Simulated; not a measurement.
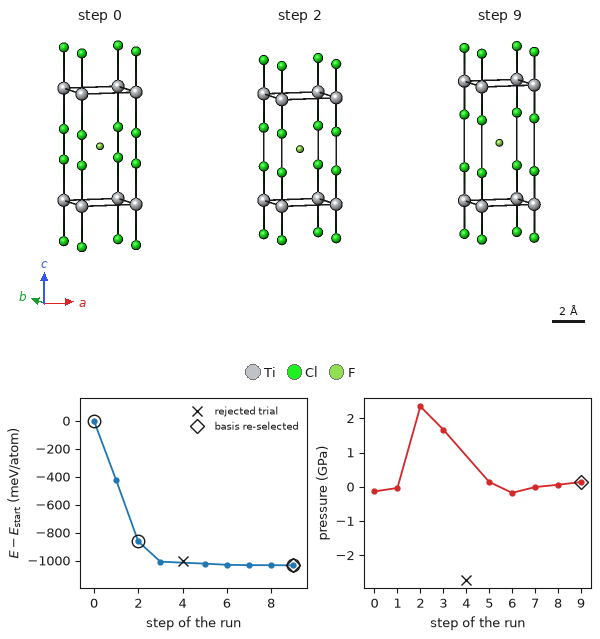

Frames of a relaxation of solid TiCl2F (a generated structure, set up in P4/mmm) (coarse preliminary run), marked on the history of the run. The picture is a ball-and-stick view of the cell of the calculation, seen slightly off an axis.

Method: DFT PBE, scalar-relativistic, plane waves, PAW.

Input file:
```yaml
crystal:
  lattice:
    - [3.66624325, 0.0, 0.0]
    - [0.0, 3.66624325, 0.0]
    - [0.0, 0.0, 7.23419767]
  atoms:
    - { symbol: Ti, position: [0.0, 0.0, 0.0], spin: 1.0 }
    - { symbol: Cl, position: [0.0, 0.0, 0.6362111] }
    - { symbol: Cl, position: [0.0, 0.0, 0.3637889] }
    - { symbol: F, position: [0.5, 0.5, 0.5] }
basis:
  ecutwfc: 420
kpoints:
  mp_grid: { grid: [6, 6, 4] }
hamiltonian:
  xc: pbe
scf:
  occupations: { method: gaussian, width: 0.1 }
  lower_state_search: "off"
output:
  forces: true
  stress: true
  eigenvalues: true
  populations: true
magnetization:
  spin_polarized: true
relax:
  adjacent_minimum: "off"
  f_tol: 0.04
  max_steps: 70
  cell: { stress_tol: 0.4 }
```

Command:
```bash
dft run input.yaml --threads 1 --pin off --max-ram 2560MiB --backend cpu --events-out ev --progress --plain --runs-dir out
```

> What happens along the run?

The energy falls by 1034 meV per atom in 7 accepted moves (9 points after the start). Largest force component: 5.6 eV/Å at the start, 0.0086 eV/Å at the end. The pressure goes from −0.14 to 0.14 GPa. The line search rejected the trial step at point 4 of the run, counted from 0. The SCF was repeated once at an unchanged geometry on a basis and grid sized afresh for the cell, which shifted the energy by 1.3 meV per atom at most. The largest moves relative to the cell, 0.65 Å, are those of Cl2 and Cl3. Cl3 goes along −c. F and Ti stay in place. Cell: a = b 3.666 → 3.542 Å (−3.4 %), c 7.234 → 7.696 Å (+6.4 %). Volume −0.7 %. Near-neighbour distances that change, for instance: Cl2–Cl3 1.971 → 3.403 Å, Ti1–Cl2 2.632 → 2.147 Å. Near contacts open: Cl2–Cl3 (1.97 → 3.40 Å). The space group stays P4/mmm (No. 123). Energy changes below include the shifts from bases selected anew. From step 0 to 2: Cl atoms move most (0.32 Å), volume −4.7 %, energy −863 meV per atom. From step 2 to 9: Cl atoms move most (0.30 Å), volume +4.2 %, energy −171 meV per atom.

The PBE cell relaxation behind this (4 atoms in its input) needed 2.7 min of wall time on one thread of Intel Xeon at 2.7 GHz, with a peak memory of 0.46 GiB. The host was shared, and the program was a development build.
